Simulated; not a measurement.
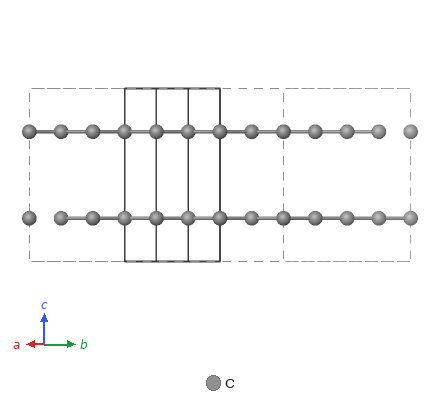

C (P6_3/mmc, No. 194): the geometry relaxed with the program, DFT LDA, scalar-relativistic, plane waves, PAW.

Space group P6_3/mmc (No. 194). a = 2.445 Å, b = 2.445 Å, c = 6.657 Å, α = 90.00°, β = 90.00°, γ = 120.00°
```
atom  site  symmetry       x       y       z
   C    2b      -6m2  0.0000  0.0000  0.2500
   C    2c      -6m2  0.3333  0.6667  0.2500
```

### What will an integrated-DPC-like image along [210] show? Simulated as the projected potential of neutral atoms (B = 0.5 Å²) blurred by a 0.52 Å probe, the thin-sample limit of integrated differential phase contrast. Shot noise and the speckle of an amorphous layer were added.

The columns repeat on a rectangular net of 1.22 × 3.33 Å (plane group p2mm). All columns are alike (C). The shortest distance between visible columns is 1.22 Å in projection. Along the beam the structure repeats every 4.23 Å (by the cell; the image doesn't show it).

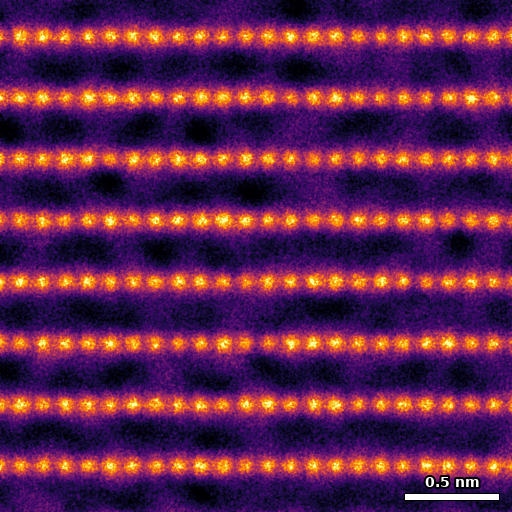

The simulated image.

Cost: the LDA cell relaxation behind this (4 atoms in its input) took 4.3 s of wall time on 4 threads (processor not recorded). The program was a development build.
